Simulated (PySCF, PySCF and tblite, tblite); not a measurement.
# C5H11+: a path driven as a shift of bonds, and NMR exchange

How fast is a shift of bonds in C5H11+ (`CC[C+](C)C`), and when do the exchanging lines merge?

Programs: PySCF 2.14.0 with density-fitted response routines of our own, and tblite 0.8.0. All values are computed, except where a source is named. Atoms count from 0 throughout.

## 1. The molecule as given

16 atoms, charge 1, multiplicity 1; geometry from: force field or distance geometry start.

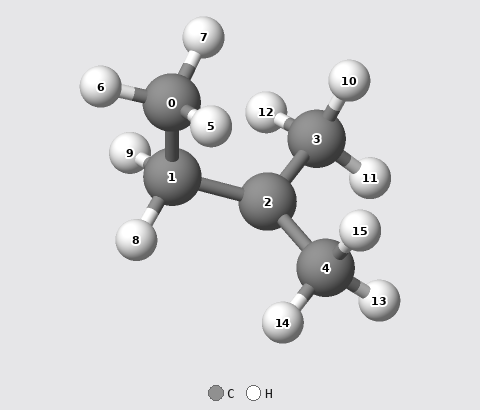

The starting geometry (carbon grey, hydrogen white), atoms numbered.

## 2. GFN2-xTB relaxation, start minimum

Job settings and geometry (Å):

```
{"job": {"xc": "GFN2-xTB", "basis": "xTB", "kind": "relax"}, "charge": 1, "multiplicity": 1}
C      1.874400     0.023900    -0.256700
C      0.801600    -0.203900     0.800100
C     -0.577700    -0.059400     0.278800
C     -1.162400     1.321100     0.108200
C     -1.207800    -1.187300    -0.472100
H      1.760700    -0.687200    -1.083400
H      2.866300    -0.090600     0.169900
H      1.803000     1.043200    -0.664900
H      0.935100    -1.216000     1.232300
H      0.956600     0.491700     1.642500
H     -0.838700     1.755500    -0.830300
H     -2.259100     1.275800     0.127400
H     -0.850800     1.969100     0.945200
H     -2.294500    -1.122200    -0.449600
H     -0.923200    -2.140300    -0.045100
H     -0.891100    -1.164500    -1.513800
```

On the command line:

```sh
$ OMP_NUM_THREADS=1 python ens_run.py task.json out
```

The driver reads the study from task.json and runs its stages one after another.

Log:

```text
step      E/eV     max force
  0    -430.87449    2.320
  1    -431.05637    1.107
  2    -431.10434    0.531
  3    -431.12526    0.300
  4    -431.13436    0.231
  5    -431.14061    0.224
  6    -431.14555    0.166
  7    -431.14827    0.164
  8    -431.14940    0.089
  9    -431.14991    0.065
 10    -431.15024    0.051
 11    -431.15051    0.052
 12    -431.15070    0.037
 13    -431.15081    0.025
 14    -431.15088    0.021
 15    -431.15095    0.027
 16    -431.15105    0.032
 17    -431.15115    0.026
 18    -431.15123    0.019
 19    -431.15128    0.015
 20    -431.15131    0.013
 21    -431.15133    0.010
 22    -431.15134    0.009
 23    -431.15136    0.010
 24    -431.15138    0.014
 25    -431.15141    0.016
 26    -431.15144    0.014
 27    -431.15146    0.010
 28    -431.15148    0.011
 29    -431.15150    0.012
 30    -431.15153    0.012
 31    -431.15154    0.010
 32    -431.15155    0.006
 33    -431.15156    0.007
 34    -431.15157    0.006
 35    -431.15157    0.005
 36    -431.15158    0.005
 37    -431.15158    0.006
 38    -431.15159    0.007
 39    -431.15159    0.008
 40    -431.15160    0.008
 41    -431.15161    0.007
 42    -431.15161    0.006
 43    -431.15162    0.007
 44    -431.15162    0.007
 45    -431.15163    0.008
 46    -431.15164    0.007
 47    -431.15165    0.009
 48    -431.15166    0.010
 49    -431.15167    0.012
 50    -431.15170    0.017
 51    -431.15173    0.021
 52    -431.15179    0.028
 53    -431.15189    0.041
 54    -431.15208    0.055
 55    -431.15245    0.081
 56    -431.15327    0.120
 57    -431.15529    0.151
 58    -431.15640    0.414
 59    -431.11837    0.684
 60    -431.16445    0.223
 61    -431.16341    0.503
 62    -431.16715    0.151
 63    -431.16983    0.220
 64    -431.17452    0.125
 65    -431.17777    0.226
 66    -431.18089    0.180
 67    -431.18419    0.253
 68    -431.18943    0.144
 69    -431.19451    0.262
 70    -431.20008    0.160
 71    -431.20331    0.113
 72    -431.20560    0.164
 73    -431.20375    0.255
 74    -431.20701    0.172
 75    -431.20819    0.086
 76    -431.20897    0.083
 77    -431.21115    0.072
 78    -431.21166    0.074
 79    -431.21230    0.072
 80    -431.21321    0.054
 81    -431.21360    0.043
 82    -431.21392    0.045
 83    -431.21414    0.029
 84    -431.21429    0.029
 85    -431.21439    0.020
 86    -431.21447    0.025
 87    -431.21456    0.021
 88    -431.21465    0.018
 89    -431.21470    0.015
 90    -431.21473    0.015
 91    -431.21476    0.015
 92    -431.21480    0.017
 93    -431.21485    0.017
 94    -431.21491    0.015
 95    -431.21496    0.015
 96    -431.21501    0.018
 97    -431.21508    0.021
 98    -431.21516    0.022
 99    -431.21524    0.021
100    -431.21532    0.022
101    -431.21540    0.025
102    -431.21550    0.027
103    -431.21560    0.021
104    -431.21567    0.018
105    -431.21572    0.014
106    -431.21574    0.010
107    -431.21576    0.009
108    -431.21577    0.007
109    -431.21578    0.006
110    -431.21578    0.005
111    -431.21579    0.006
112    -431.21580    0.006
113    -431.21580    0.007
114    -431.21581    0.007
115    -431.21582    0.009
116    -431.21583    0.007
117    -431.21584    0.007
118    -431.21585    0.008
119    -431.21586    0.008
120    -431.21588    0.008
121    -431.21590    0.009
122    -431.21592    0.011
123    -431.21595    0.012
124    -431.21598    0.012
125    -431.21602    0.017
126    -431.21607    0.023
127    -431.21615    0.028
128    -431.21631    0.035
129    -431.21656    0.051
130    -431.21695    0.062
131    -431.21752    0.062
132    -431.21674    0.172
133    -431.21693    0.161
134    -431.21218    0.405
135    -431.21801    0.031
136    -431.21837    0.041
137    -431.21864    0.040
138    -431.21906    0.091
139    -431.21941    0.071
140    -431.22018    0.059
141    -431.22068    0.050
142    -431.22093    0.045
143    -431.22110    0.040
144    -431.22129    0.028
145    -431.22152    0.026
146    -431.22172    0.023
147    -431.22185    0.025
148    -431.22202    0.022
149    -431.22212    0.019
150    -431.22217    0.018
151    -431.22222    0.017
152    -431.22226    0.014
153    -431.22229    0.016
154    -431.22230    0.009
155    -431.22231    0.008
156    -431.22232    0.006
157    -431.22233    0.006
158    -431.22234    0.005
159    -431.22234    0.004
160    -431.22234    0.005
161    -431.22234    0.005
162    -431.22235    0.004
163    -431.22235    0.005
164    -431.22235    0.005
165    -431.22235    0.004
166    -431.22236    0.005
167    -431.22236    0.005
168    -431.22236    0.006
169    -431.22237    0.007
170    -431.22237    0.006
171    -431.22238    0.005
172    -431.22238    0.004
173    -431.22239    0.003
```

Hardware: 1 thread of Intel Xeon Platinum 8375C at 2.90GHz, shared host.

Gain 0.348 eV; displacement 0.57 Å root mean square.

## 3. Relaxed scan, to the middle

Job settings and geometry (Å):

```
{"job": {"xc": "GFN2-xTB", "basis": "xTB", "coordinate": [["d", [10, 3], 1], ["d", [10, 2], -1]], "kind": "drive"}, "charge": 1, "multiplicity": 1}
C      1.864162    -0.064248    -0.093589
C      0.672989    -0.173576     0.902774
C     -0.532146    -0.007081     0.106194
C     -1.181236     1.287391     0.048882
C     -1.053999    -1.114195    -0.666745
H      1.816405    -0.834257    -0.857370
H      2.781320    -0.192739     0.473766
H      1.883250     0.911561    -0.569911
H      0.725202    -1.165394     1.355097
H      0.787173     0.599457     1.662166
H     -1.945700     1.365622    -0.719982
H     -1.643617     1.483970     1.024675
H     -0.448953     2.093469    -0.049160
H     -2.071811    -1.330913    -0.319270
H     -0.458329    -2.020701    -0.596031
H     -1.202309    -0.829423    -1.712905
```

Log:

```text
point  coordinate     E/eV
  0     -0.928     -431.15673
  1     -0.803     -430.96134
  2     -0.580     -430.90602
  3     -0.418     -430.79937
  4     -0.238     -430.57864
  5     -0.055     -430.36304
```

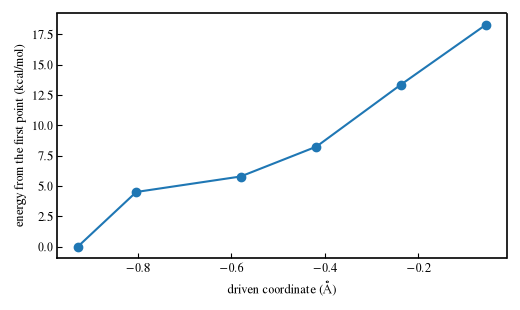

Energy along the scan.

## 4. Relaxed scan, from the middle, back

Job settings and geometry (Å):

```
{"job": {"xc": "GFN2-xTB", "basis": "xTB", "coordinate": [["d", [10, 3], 1], ["d", [10, 2], -1]], "kind": "drive"}, "charge": 1, "multiplicity": 1}
C      1.869580    -0.384677    -0.313969
C      0.834404     0.192414     0.648870
C     -0.574521     0.195680     0.156623
C     -1.509706     1.108036     0.687008
C     -1.012907    -0.881339    -0.758580
H      1.711716    -1.444691    -0.486893
H      2.859096    -0.268120     0.116931
H      1.861535     0.136687    -1.267732
H      0.835950    -0.422656     1.556827
H      1.131316     1.195227     0.964973
H     -0.876412     1.364762    -0.378034
H     -2.569435     0.999319     0.496084
H     -1.240542     1.788594     1.484230
H     -2.055470    -0.785700    -1.050701
H     -0.885825    -1.839871    -0.253200
H     -0.386542    -0.929610    -1.648163
```

Log:

```text
point  coordinate     E/eV
  0     -0.242     -430.58571
  1     -0.367     -430.74348
  2     -0.489     -430.89962
  3     -0.611     -431.05358
  4     -0.722     -431.17112
  5     -0.833     -431.26443
  6     -0.935     -431.30691
  7     -1.039     -431.31456
```

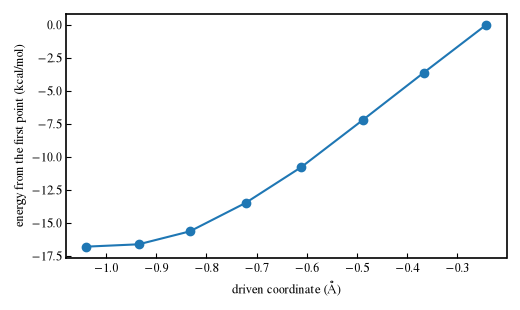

Energy along the scan.

## 5. Relaxed scan, from the middle, on

job is that of step 4.

Log:

```text
point  coordinate     E/eV
  0      0.029     -430.27138
  1      0.171     -430.12401
  2      0.315     -430.00225
  3      0.460     -429.88474
  4      0.608     -429.79076
  5      0.754     -429.72522
  6      0.902     -429.68719
  7      1.046     -430.27241
```

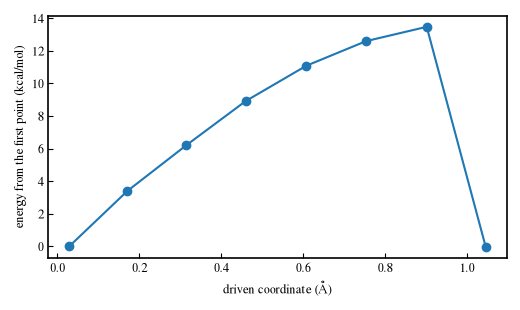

Energy along the scan.

## 6. Nudged elastic band, leg 1

Job settings and geometry (Å):

```
{"job": {"xc": "GFN2-xTB", "basis": "xTB", "kind": "neb"}, "charge": 1, "multiplicity": 1}
C      1.870158    -0.661032    -0.137388
C      0.869496     0.275058     0.515705
C     -0.510966     0.219796     0.069904
C     -1.498968     1.100756     0.669080
C     -0.913531    -0.706094    -0.966975
H      1.600060    -1.703461     0.015295
H      2.853224    -0.506523     0.297326
H      1.947369    -0.478472    -1.206770
H      0.870411     0.131103     1.607348
H      1.207400     1.318746     0.421941
H     -1.989823     1.692747    -0.110296
H     -2.315935     0.506330     1.091417
H     -1.096181     1.761643     1.432078
H     -1.971492    -0.660256    -1.209814
H     -0.636464    -1.727069    -0.681531
H     -0.314495    -0.533516    -1.868311
```

Log:

```text
image   E - E0 / eV
  0       0.0000
  1       0.0894
  2       1.6356
  3       1.0900
  4       0.8811
  5       0.7901
  6       0.7156
```

Hardware: 1 thread of Intel Xeon Platinum 8375C at 2.90GHz, shared host.

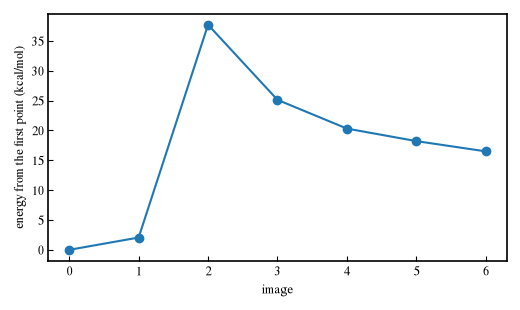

Energy along the band.

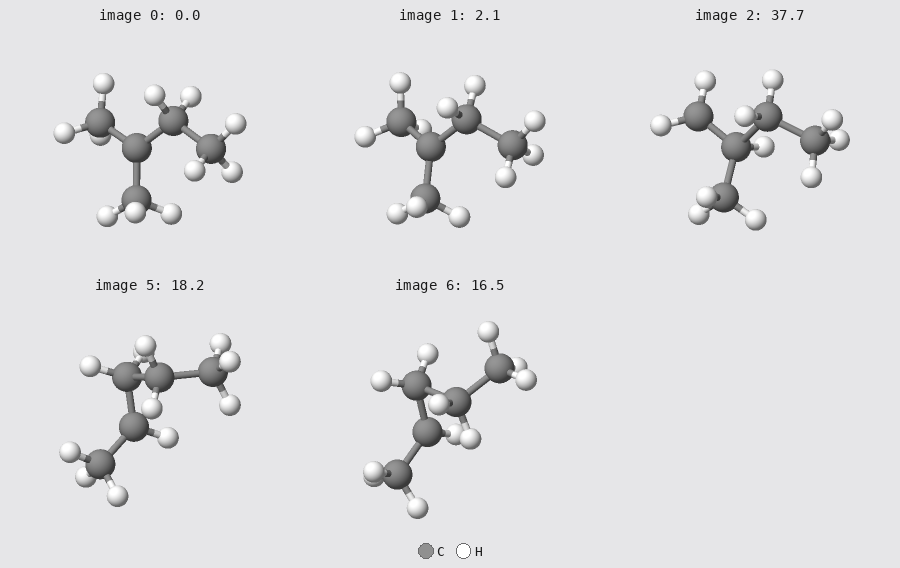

Images along the band, with energies in kcal/mol.

## 7. Saddle search, leg 1

Job settings and geometry (Å):

```
{"job": {"xc": "GFN2-xTB", "basis": "xTB", "kind": "saddle"}, "charge": 1, "multiplicity": 1}
C      1.880508    -0.225848    -0.308447
C      0.798628     0.191872     0.650881
C     -0.637365     0.379589    -0.125128
C     -1.464878     1.024909     0.796743
C     -1.135658    -0.899389    -0.755137
H      1.654507    -1.153887    -0.824741
H      2.774793    -0.401497     0.294795
H      2.119221     0.545900    -1.035775
H      0.617911    -0.579029     1.397737
H      1.057478     1.127607     1.141976
H     -0.279425     1.106389    -0.871458
H     -2.369810     0.568738     1.183714
H     -1.205209     1.992653     1.205296
H     -2.148819    -0.764432    -1.126629
H     -1.154864    -1.715413    -0.035369
H     -0.507017    -1.198161    -1.588458
```

Log:

```text
step      E/eV     max force
  0    -429.68509   0.0409
  1    -429.68372   0.0781
  2    -429.68426   0.0209
  3    -429.68404   0.0383
  4    -429.68390   0.0768
  5    -429.68415   0.0128
  6    -429.68417   0.0000
lowest wavenumbers (cm-1): -202.0 81.6 142.0 263.6 271.2 358.3
```

Point group C1; 1 imaginary mode, 202i cm⁻¹, carried by H11, C2, C3. Steps downhill from it reached both ends.

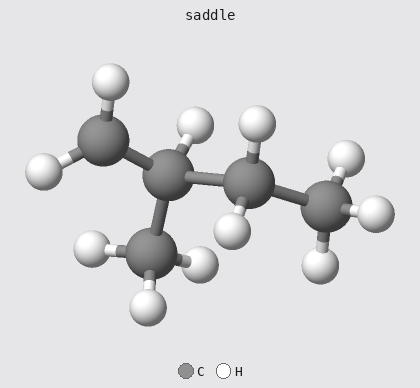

The saddle point.

## 8. DFT refinement, start: PBE0-D3(BJ)/def2-SVP

Job settings and geometry (Å):

```
{"job": {"xc": "PBE0", "basis": "def2-SVP", "kind": "refine"}, "charge": 1, "multiplicity": 1}
C      1.870158    -0.661032    -0.137388
C      0.869496     0.275058     0.515705
C     -0.510966     0.219796     0.069904
C     -1.498968     1.100756     0.669080
C     -0.913531    -0.706094    -0.966975
H      1.600060    -1.703461     0.015295
H      2.853224    -0.506523     0.297326
H      1.947369    -0.478472    -1.206770
H      0.870411     0.131103     1.607348
H      1.207400     1.318746     0.421941
H     -1.989823     1.692747    -0.110296
H     -2.315935     0.506330     1.091417
H     -1.096181     1.761643     1.432078
H     -1.971492    -0.660256    -1.209814
H     -0.636464    -1.727069    -0.681531
H     -0.314495    -0.533516    -1.868311
```

Log:

```text
step      E/eV     max force
  0     -5346.62623   1.0401
  1     -5346.68196   0.2495
  2     -5346.68289   0.0169
  3     -5346.68291   0.0028
```

Run time: 32 s. Hardware: 1 thread of Intel Xeon Platinum 8375C at 2.90GHz, shared host; peak memory 0.55 GiB.

The energy fell by 0.057 eV, and the atoms moved 0.03 Å (root mean square).

DFT refinement, saddle of leg 1: PBE0-D3(BJ)/def2-SVP:

Job settings and geometry (Å):

```
{"job": {"xc": "PBE0", "basis": "def2-SVP", "kind": "refine"}, "charge": 1, "multiplicity": 1}
C      1.870976    -0.260010    -0.309913
C      0.812544     0.212375     0.649480
C     -0.634034     0.381641    -0.091994
C     -1.493629     1.018577     0.805085
C     -1.114178    -0.883467    -0.763950
H      1.628966    -1.215474    -0.765350
H      2.781833    -0.403801     0.275537
H      2.089069     0.467835    -1.087089
H      0.644560    -0.524470     1.433726
H      1.087379     1.165500     1.097199
H     -0.287993     1.133531    -0.823481
H     -2.430724     0.573681     1.119889
H     -1.231530     1.961953     1.266252
H     -2.139812    -0.770546    -1.106939
H     -1.088233    -1.727351    -0.076885
H     -0.495194    -1.129973    -1.621569
```

Log:

```text
step      E/eV     max force
  0     -5345.04360   0.6572
  1     -5345.08229   0.2128
  2     -5345.08824   0.1769
  3     -5345.08948   0.0868
  4     -5345.09036   0.0479
  5     -5345.09028   0.0520
  6     -5345.08960   0.0700
  7     -5345.09039   0.0367
  8     -5345.08978   0.0878
  9     -5345.09041   0.0351
 10     -5345.09040   0.0448
 11     -5345.09040   0.0505
 12     -5345.09046   0.0346
 13     -5345.09046   0.0068
```

It took 2 min on 1 thread of Intel Xeon Platinum 8375C at 2.90GHz, shared host; peak memory 0.56 GiB.

Gain 0.047 eV; displacement 0.06 Å root mean square.

## 9. DFT refinement, end: PBE0-D3(BJ)/def2-SVP

Job settings and geometry (Å):

```
{"job": {"xc": "PBE0", "basis": "def2-SVP", "kind": "refine"}, "charge": 1, "multiplicity": 1}
C      2.030185     0.628997     0.344813
C      0.681765    -0.029699     0.583751
C     -0.765792    -0.132415    -0.727148
C     -0.505972     0.930799     0.196528
C     -1.801374    -1.142281    -0.527647
H      2.176150     0.882618    -0.702126
H      2.829241    -0.047041     0.640161
H      2.111395     1.539872     0.932746
H      0.687552    -0.985443     0.016124
H      0.516117    -0.334522     1.617933
H     -0.287183    -0.092603    -1.700804
H     -1.224058     1.073799     0.996260
H     -0.145233     1.872371    -0.201023
H     -2.671599    -0.777345    -1.087967
H     -2.108320    -1.244708     0.511000
H     -1.552611    -2.112646    -0.953591
```

Log:

```text
step      E/eV     max force
  0     -5346.03287   1.0200
  1     -5346.09180   0.4354
  2     -5346.09610   0.1652
  3     -5346.09740   0.1443
  4     -5346.09850   0.0392
  5     -5346.09855   0.0171
  6     -5346.09859   0.0075
```

Wall time 66 s (1 thread of Intel Xeon Platinum 8375C at 2.90GHz, shared host); peak memory 0.57 GiB.

The energy fell by 0.066 eV, and the atoms moved 0.05 Å (root mean square).

## 10. Shieldings, start: CAM-B3LYP/pcSseg-1

Job settings and geometry (Å):

```
{"job": {"kind": "nmr", "xc": "CAM-B3LYP", "basis": "pcSseg-1", "pop": false}, "charge": 1, "multiplicity": 1}
C      1.894236    -0.666204    -0.136663
C      0.876083     0.254804     0.496907
C     -0.516640     0.215862     0.065261
C     -1.488657     1.111685     0.683463
C     -0.945321    -0.706791    -0.975346
H      1.644382    -1.725923     0.020270
H      2.880292    -0.493096     0.313860
H      1.992745    -0.488688    -1.217776
H      0.829663     0.147584     1.604957
H      1.163718     1.328786     0.425792
H     -1.979553     1.701539    -0.115129
H     -2.315147     0.499662     1.094998
H     -1.077344     1.773179     1.455049
H     -2.011687    -0.659749    -1.222415
H     -0.652551    -1.733176    -0.678529
H     -0.323956    -0.529720    -1.875688
```

Log:

```text
coarse grid: 12256 points
cycle   1  E = -196.6305309123  dE =  7.405e-01  |g| = 3.759e-01  |ddm| = 3.263e+00
cycle   2  E = -196.6394702771  dE = -8.939e-03  |g| = 3.547e-01  |ddm| = 6.919e-01
cycle   3  E = -196.6686150515  dE = -2.914e-02  |g| = 3.058e-02  |ddm| = 2.758e-01
cycle   4  E = -196.6688555665  dE = -2.405e-04  |g| = 9.157e-03  |ddm| = 4.376e-02
cycle   5  E = -196.6688764109  dE = -2.084e-05  |g| = 2.705e-03  |ddm| = 1.032e-02
cycle   6  E = -196.6688784110  dE = -2.000e-06  |g| = 4.398e-04  |ddm| = 2.650e-03
final grid: 115136 points
cycle   7  E = -196.7112336797  dE = -2.631e-05  |g| = 3.702e-03  |ddm| = 1.698e-02
cycle   8  E = -196.7112349168  dE = -1.237e-06  |g| = 3.006e-03  |ddm| = 5.030e-03
cycle   9  E = -196.7112371082  dE = -2.191e-06  |g| = 1.150e-04  |ddm| = 2.052e-03
cycle  10  E = -196.7112371115  dE = -3.347e-09  |g| = 7.314e-05  |ddm| = 2.178e-04
cycle  11  E = -196.7112371128  dE = -1.305e-09  |g| = 1.086e-05  |ddm| = 6.668e-05
cycle  12  E = -196.7112371129  dE = -4.542e-11  |g| = 2.743e-06  |ddm| = 1.608e-05
converged SCF energy = -196.7112371129

GIAO shielding tensors (ppm)
atom      isotropic    diamagn.    paramagn.     s11        s22        s33       span
  0 C      172.462     247.340     -74.878    166.752    170.439    180.195     13.443
  1 C      119.677     253.390    -133.713     74.943    139.588    144.499     69.555
  2 C     -177.851     267.469    -445.320   -362.457   -325.093    153.998    516.455
  3 C      133.123     249.864    -116.742     91.917    143.156    164.296     72.379
  4 C      135.479     251.286    -115.807     90.872    155.763    159.802     68.931
  5 H       29.718      29.737      -0.020     25.856     27.684     35.613      9.757
  6 H       29.198      26.718       2.480     24.270     26.944     36.380     12.110
  7 H       29.723      29.733      -0.011     25.864     27.684     35.621      9.758
  8 H       27.084      30.437      -3.353     22.419     27.595     31.238      8.819
  9 H       27.074      30.433      -3.359     22.409     27.590     31.224      8.816
 10 H       27.341      27.499      -0.157     24.015     26.489     31.519      7.505
 11 H       27.349      27.501      -0.151     24.021     26.487     31.540      7.519
 12 H       27.578      29.332      -1.754     24.085     27.939     30.711      6.627
 13 H       27.441      29.221      -1.779     23.867     27.592     30.866      6.999
 14 H       27.476      29.535      -2.060     23.137     27.849     31.440      8.303
 15 H       27.502      29.498      -1.997     23.161     27.828     31.516      8.355
```

Wall time 18 s (1 thread of Intel Xeon Platinum 8375C at 2.90GHz, shared host); peak memory 0.7 GiB.

This run: HOMO -16.34 eV, LUMO -7.16 eV.

(Continued in part 2 of 2.)
